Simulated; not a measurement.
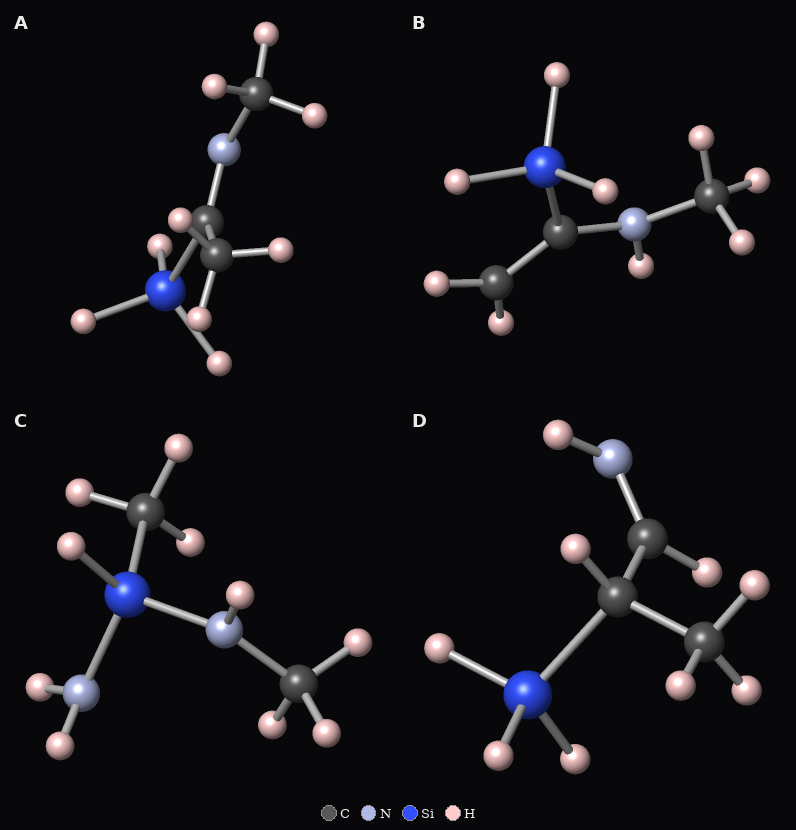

The picture comes from a calculation with the program.

### Which panel belongs to which SMILES?
(1) C/N=C(\C)[SiH3]
(2) [H]/N=C\[C@H](C)[SiH3]
(3) C=C([SiH3])NC
(4) CN[Si@@H](C)N

A is (1), B is (3), C is (4), D is (2).

Timing: 4 timed runs behind this (inputs of 14 to 15 atoms) needed 19 to 54 s of wall time each, on 4 threads of Arm Neoverse V1 or Arm Neoverse V2. The hosts were shared, and the program was a development build.
